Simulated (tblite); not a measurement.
## Run report: C₇H₉ClSSi, geometry relaxation

The run: geometry relaxation of C₇H₉ClSSi. Method and program: GFN2-xTB geometry optimisation, gas phase (tblite 0.8.0).

It belongs to a series of runs on one base structure; here: H on Si replaced by 2-thienyl.

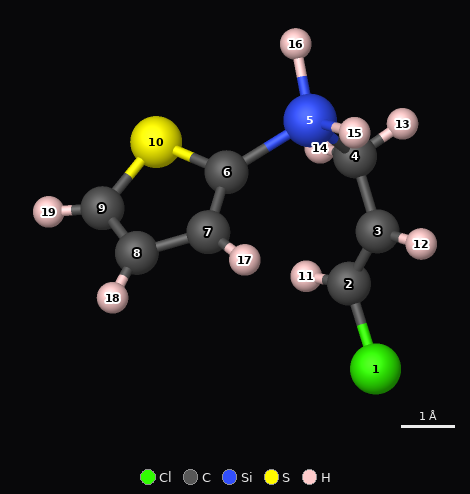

Fig. 1: The structure as given in the input (ball-and-stick view, seen at a tilt; atoms are numbered from 1 in the order of the input).

The input:
```
{"job": {"kind": "relax", "xc": "GFN2-xTB", "basis": "xTB"}, "charge": 0, "multiplicity": 1}
Cl    -2.798300     2.343500    -1.615300
C     -2.046900     0.824600    -1.488500
C     -2.249700    -0.007900    -0.445700
C     -1.602000    -1.344700    -0.319200
Si    -0.358400    -1.498300     1.098100
C      1.026600    -0.320600     0.648200
C      1.297700     0.996300     1.000300
C      2.496500     1.493100     0.407400
C      3.106500     0.539700    -0.387100
S      2.237400    -0.935100    -0.405000
H     -1.374700     0.615500    -2.306500
H     -2.960600     0.287800     0.334800
H     -2.395600    -2.094800    -0.139700
H     -1.102400    -1.633900    -1.251200
H     -0.979600    -1.077500     2.381600
H      0.137400    -2.891800     1.221900
H      0.663200     1.579800     1.665200
H      2.878900     2.483300     0.545100
H      4.014300     0.650300    -0.951600
```

The first line tells a small driver script what to run in tblite; the rest is the geometry in Å.

Machine: 1 CPU thread, shared host.

Launched with:
```bash
OMP_NUM_THREADS=1 python <driver script> task.json out
```

What the program printed:
```
step      E/eV     max force
  0    -790.33193    1.682
  1    -790.40096    1.196
  2    -790.42506    0.287
  3    -790.43343    0.241
  4    -790.44036    0.184
  5    -790.44553    0.175
  6    -790.44934    0.170
  7    -790.45261    0.156
  8    -790.45496    0.094
  9    -790.45628    0.082
 10    -790.45725    0.091
 11    -790.45823    0.088
 12    -790.45918    0.075
 13    -790.46011    0.076
 14    -790.46116    0.110
 15    -790.46243    0.125
 16    -790.46374    0.099
 17    -790.46485    0.065
 18    -790.46574    0.073
 19    -790.46653    0.087
 20    -790.46728    0.078
 21    -790.46797    0.058
 22    -790.46857    0.055
 23    -790.46910    0.062
 24    -790.46953    0.062
 25    -790.46987    0.045
 26    -790.47016    0.037
 27    -790.47046    0.043
 28    -790.47078    0.051
 29    -790.47110    0.042
 30    -790.47140    0.045
 31    -790.47170    0.044
 32    -790.47198    0.039
 33    -790.47223    0.031
 34    -790.47240    0.028
 35    -790.47254    0.027
 36    -790.47268    0.031
 37    -790.47283    0.035
 38    -790.47296    0.025
 39    -790.47306    0.025
 40    -790.47316    0.038
 41    -790.47330    0.040
 42    -790.47344    0.026
 43    -790.47355    0.020
 44    -790.47363    0.022
 45    -790.47372    0.033
 46    -790.47385    0.037
 47    -790.47403    0.033
 48    -790.47424    0.036
 49    -790.47445    0.039
 50    -790.47466    0.036
 51    -790.47489    0.041
 52    -790.47513    0.038
 53    -790.47537    0.040
 54    -790.47562    0.043
 55    -790.47592    0.047
 56    -790.47635    0.061
 57    -790.47686    0.060
 58    -790.47730    0.042
 59    -790.47757    0.039
 60    -790.47774    0.039
 61    -790.47788    0.032
 62    -790.47803    0.033
 63    -790.47821    0.030
 64    -790.47838    0.034
 65    -790.47853    0.027
 66    -790.47868    0.027
 67    -790.47884    0.035
 68    -790.47905    0.037
 69    -790.47934    0.042
 70    -790.47970    0.044
 71    -790.48008    0.042
 72    -790.48044    0.052
 73    -790.48085    0.057
 74    -790.48125    0.054
 75    -790.48157    0.032
 76    -790.48180    0.037
 77    -790.48203    0.049
 78    -790.48229    0.036
 79    -790.48264    0.046
 80    -790.48302    0.042
 81    -790.48324    0.037
 82    -790.48336    0.028
 83    -790.48349    0.027
 84    -790.48365    0.029
 85    -790.48381    0.028
 86    -790.48394    0.025
 87    -790.48404    0.024
 88    -790.48414    0.024
 89    -790.48428    0.031
 90    -790.48447    0.033
 91    -790.48467    0.028
 92    -790.48484    0.034
 93    -790.48500    0.040
 94    -790.48520    0.045
 95    -790.48548    0.049
 96    -790.48583    0.049
 97    -790.48616    0.041
 98    -790.48640    0.036
 99    -790.48663    0.035
100    -790.48687    0.027
101    -790.48705    0.026
102    -790.48716    0.024
103    -790.48724    0.022
104    -790.48731    0.021
105    -790.48742    0.024
106    -790.48754    0.021
107    -790.48762    0.018
108    -790.48767    0.015
109    -790.48770    0.012
110    -790.48773    0.012
111    -790.48777    0.013
112    -790.48780    0.015
113    -790.48783    0.016
114    -790.48786    0.016
115    -790.48790    0.013
116    -790.48792    0.009
```

Trajectory as extended XYZ (Å, eV, eV/Å), 6 of the 117 frames kept, from step=0 to step=116:
```
19
Properties=species:S:1:pos:R:3:forces:R:3 step=0 energy=-790.33193
Cl   -2.7983    2.3435   -1.6153   -0.2320   0.4120   0.0090
C    -2.0469    0.8246   -1.4885    0.0830  -1.2120   1.1630
C    -2.2497   -0.0079   -0.4457    0.0180   0.7740  -0.9060
C    -1.6020   -1.3447   -0.3192   -0.7520  -0.4030  -0.3510
Si   -0.3584   -1.4983    1.0981    0.1000   0.1610   0.7870
C     1.0266   -0.3206    0.6482    0.0530   0.9920   0.5560
C     1.2977    0.9963    1.0003    0.2680  -0.5870  -0.3520
C     2.4965    1.4931    0.4074   -0.3250  -1.2500  -0.3680
C     3.1065    0.5397   -0.3871   -0.3670   0.9050   0.5970
S     2.2374   -0.9351   -0.4050    0.3640   0.0490  -0.2260
H    -1.3747    0.6155   -2.3065    0.0110  -0.1120   0.0540
H    -2.9606    0.2878    0.3348    0.4140  -0.1840  -0.3080
H    -2.3956   -2.0948   -0.1397    0.2530   0.2920  -0.1140
H    -1.1024   -1.6339   -1.2512   -0.1450   0.1830   0.0720
H    -0.9796   -1.0775    2.3816    0.1640  -0.0830  -0.2900
H     0.1374   -2.8918    1.2219   -0.1000   0.3210  -0.0980
H     0.6632    1.5798    1.6652    0.2610  -0.2890  -0.3050
H     2.8789    2.4833    0.5451    0.0280   0.1000   0.0370
H     4.0143    0.6503   -0.9516   -0.0950  -0.0680   0.0420
19
Properties=species:S:1:pos:R:3:forces:R:3 step=23 energy=-790.46910
Cl   -2.7072    2.3714   -1.5512    0.0080   0.0040   0.0030
C    -2.0177    0.7938   -1.4508   -0.0070  -0.0100   0.0030
C    -2.2754   -0.0380   -0.4555    0.0210  -0.0320   0.0100
C    -1.6578   -1.3837   -0.3378    0.0050   0.0100  -0.0070
Si   -0.3794   -1.4476    1.0919    0.0000   0.0050   0.0400
C     1.0681   -0.3473    0.6459   -0.0220   0.0070  -0.0310
C     1.3157    0.9494    0.9908   -0.0130   0.0180   0.0060
C     2.4823    1.4832    0.4061    0.0110   0.0210   0.0010
C     3.1213    0.5841   -0.3844    0.0060  -0.0150  -0.0160
S     2.3065   -0.9249   -0.4246    0.0140  -0.0410  -0.0450
H    -1.3663    0.5553   -2.2780    0.0030   0.0170   0.0310
H    -2.9444    0.2556    0.3423    0.0280   0.0050  -0.0380
H    -2.4341   -2.1253   -0.1489    0.0090   0.0160  -0.0030
H    -1.1594   -1.6468   -1.2710   -0.0370  -0.0200  -0.0130
H    -0.9764   -0.9454    2.3322    0.0010  -0.0160   0.0020
H     0.0865   -2.8310    1.2236   -0.0090  -0.0010   0.0230
H     0.6757    1.5065    1.6506   -0.0260   0.0120   0.0100
H     2.8292    2.4889    0.5610   -0.0050   0.0160   0.0240
H     4.0229    0.7109   -0.9498    0.0120   0.0050  -0.0010
19
Properties=species:S:1:pos:R:3:forces:R:3 step=46 energy=-790.47385
Cl   -2.6404    2.3807   -1.5108    0.0110   0.0150  -0.0100
C    -1.9733    0.7922   -1.4350    0.0060  -0.0030   0.0020
C    -2.2607   -0.0515   -0.4586   -0.0050   0.0010   0.0020
C    -1.6732   -1.4084   -0.3356    0.0030  -0.0190   0.0070
Si   -0.3830   -1.4505    1.0848    0.0300   0.0170  -0.0130
C     1.0484   -0.3435    0.5989    0.0020   0.0020  -0.0080
C     1.2960    0.9468    0.9694   -0.0070  -0.0130   0.0030
C     2.4710    1.4876    0.4073   -0.0100  -0.0050   0.0070
C     3.1136    0.6014   -0.3954   -0.0030   0.0080   0.0000
S     2.2927   -0.9034   -0.4779   -0.0260  -0.0050   0.0230
H    -1.3100    0.5636   -2.2540    0.0140  -0.0010  -0.0010
H    -2.9359    0.2494    0.3294   -0.0110   0.0040   0.0070
H    -2.4632   -2.1261   -0.1196   -0.0070  -0.0130   0.0080
H    -1.2000   -1.7034   -1.2716    0.0010   0.0070  -0.0090
H    -0.9718   -0.9139    2.3151    0.0010  -0.0210   0.0010
H     0.0868   -2.8277    1.2644   -0.0130   0.0130  -0.0020
H     0.6470    1.4931    1.6307    0.0090  -0.0010   0.0040
H     2.8224    2.4861    0.5958   -0.0030   0.0130  -0.0060
H     4.0238    0.7366   -0.9447    0.0080   0.0000  -0.0150
19
Properties=species:S:1:pos:R:3:forces:R:3 step=70 energy=-790.47970
Cl   -2.3520    2.4059   -1.4974   -0.0040   0.0280  -0.0180
C    -1.7963    0.7790   -1.3779   -0.0030   0.0310  -0.0150
C    -2.2476   -0.0619   -0.4630    0.0230  -0.0070   0.0150
C    -1.7233   -1.4405   -0.3014   -0.0100  -0.0160  -0.0090
Si   -0.3920   -1.4715    1.0813   -0.0320  -0.0100  -0.0210
C     1.0007   -0.3259    0.5762    0.0060   0.0050   0.0360
C     1.2522    0.9576    0.9674    0.0050   0.0150  -0.0010
C     2.4079    1.5174    0.3842    0.0120  -0.0110  -0.0080
C     3.0338    0.6505   -0.4522    0.0030  -0.0030  -0.0210
S     2.2201   -0.8581   -0.5414   -0.0120   0.0140   0.0060
H    -1.0503    0.5223   -2.1139   -0.0030   0.0030   0.0060
H    -2.9944    0.2601    0.2491    0.0180   0.0040  -0.0120
H    -2.5358   -2.1162   -0.0416    0.0020  -0.0160   0.0050
H    -1.2807   -1.7888   -1.2341    0.0050   0.0040  -0.0020
H    -0.9709   -0.9872    2.3353    0.0130   0.0110   0.0300
H     0.1082   -2.8420    1.2088    0.0130  -0.0160   0.0170
H     0.6253    1.4942    1.6572   -0.0260  -0.0350   0.0070
H     2.7592    2.5149    0.5829   -0.0150  -0.0120  -0.0110
H     3.9262    0.7994   -1.0271    0.0050   0.0120  -0.0030
19
Properties=species:S:1:pos:R:3:forces:R:3 step=93 energy=-790.48500
Cl   -2.1251    2.4307   -1.5152    0.0030   0.0100   0.0000
C    -1.6371    0.7858   -1.3510    0.0020   0.0010  -0.0270
C    -2.1818   -0.0369   -0.4702    0.0120  -0.0020   0.0140
C    -1.7264   -1.4377   -0.2757    0.0080   0.0080   0.0080
Si   -0.3994   -1.5185    1.1130   -0.0050  -0.0040   0.0070
C     0.9846   -0.3658    0.6000   -0.0100   0.0070  -0.0020
C     1.2068    0.9238    0.9865   -0.0060   0.0080   0.0140
C     2.3095    1.5318    0.3518   -0.0100   0.0000  -0.0100
C     2.9236    0.6958   -0.5240    0.0040  -0.0100   0.0020
S     2.1619   -0.8424   -0.5840    0.0140  -0.0010  -0.0070
H    -0.8522    0.5007   -2.0336    0.0080  -0.0040  -0.0030
H    -2.9647    0.3219    0.1829    0.0190  -0.0280   0.0210
H    -2.5730   -2.0713   -0.0184    0.0090   0.0000  -0.0030
H    -1.2850   -1.8200   -1.1963   -0.0120   0.0020   0.0020
H    -0.9435   -1.0413    2.3870   -0.0120  -0.0020  -0.0120
H     0.0940   -2.8943    1.2262   -0.0110   0.0110  -0.0080
H     0.5922    1.4234    1.7133   -0.0150   0.0120   0.0140
H     2.6220    2.5443    0.5377    0.0180  -0.0200  -0.0090
H     3.7836    0.8794   -1.1376   -0.0160   0.0130  -0.0020
19
Properties=species:S:1:pos:R:3:forces:R:3 step=116 energy=-790.48792
Cl   -1.9988    2.4423   -1.5028    0.0010   0.0050  -0.0040
C    -1.5724    0.7784   -1.3600   -0.0040  -0.0030   0.0030
C    -2.1191   -0.0252   -0.4627    0.0000   0.0010  -0.0070
C    -1.7069   -1.4399   -0.2784   -0.0010   0.0010  -0.0010
Si   -0.4090   -1.5400    1.1350    0.0050   0.0050  -0.0020
C     0.9676   -0.3755    0.6292    0.0050  -0.0020  -0.0020
C     1.1839    0.9170    1.0106   -0.0010  -0.0050  -0.0020
C     2.2574    1.5388    0.3396   -0.0030  -0.0020   0.0060
C     2.8537    0.7118   -0.5567    0.0010   0.0040   0.0010
S     2.1140   -0.8368   -0.5920   -0.0080   0.0040   0.0010
H    -0.8191    0.4657   -2.0660   -0.0030  -0.0040  -0.0050
H    -2.8641    0.3570    0.2201   -0.0010  -0.0020   0.0010
H    -2.5725   -2.0550   -0.0399    0.0020   0.0070   0.0040
H    -1.2617   -1.8239   -1.1960    0.0010  -0.0040   0.0060
H    -0.9827   -1.0657    2.3964    0.0000  -0.0020   0.0030
H     0.0821   -2.9153    1.2482   -0.0010   0.0000  -0.0010
H     0.5845    1.4091    1.7560    0.0020  -0.0020  -0.0010
H     2.5676    2.5537    0.5139    0.0000  -0.0030   0.0020
H     3.6857    0.9127   -1.2021    0.0030   0.0020   0.0000
```

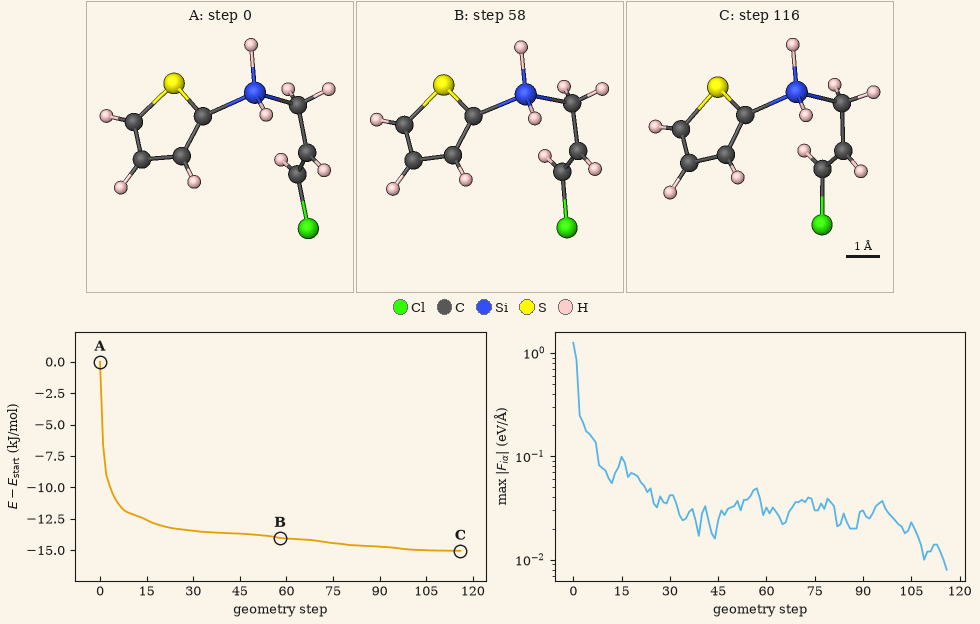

Fig. 2: Frames of the relaxation (ball-and-stick view, seen at a tilt) above the curves, on which the letters mark them (steps are counted from 0).

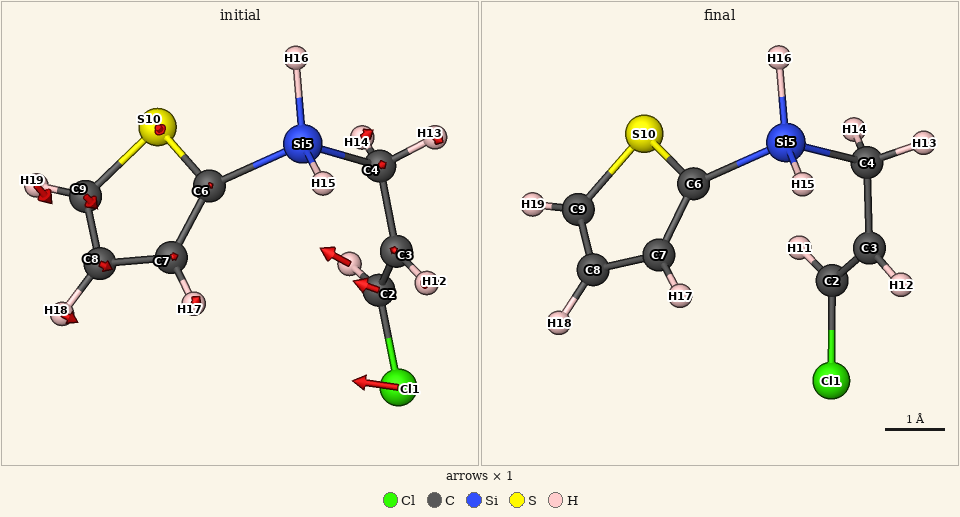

Fig. 3: Before (left) and after (right) the relaxation, at one scale (ball-and-stick view, seen at a tilt). The red arrows give the displacements, at true length. The largest move after the best rigid fit is that of Cl1, 0.81 Å. Largest moves by element: Cl 0.81 Å, H 0.62 Å, C 0.49 Å, S 0.25 Å, Si 0.07 Å. Among the contacts that change: C4–Si5 1.892 → 1.922 Å, C2–C3 1.350 → 1.323 Å, C8–C9 1.383 → 1.358 Å, C6–C7 1.390 → 1.365 Å. Among the angles that change: C3–C4–Si5 115.0° → 109.2°, Si5–C6–S10 116.3° → 120.7°, Si5–C6–C7 132.8° → 129.0°. After 116 geometry steps the energy has fallen by 15.1 kJ/mol. Largest force component: 1.2 eV/Å at the start, 0.008 eV/Å at the end. (Atoms are counted from 1 in the order of the input.)

Summary:

| quantity | value |
| --- | --- |
| outcome | converged |
| total energy | −790.4879 eV |
| wall time | 1.7 s |
| peak memory | 0.18 GiB |

Hardware: one thread of Intel Xeon at 2.6 GHz. The machine was shared with other jobs.
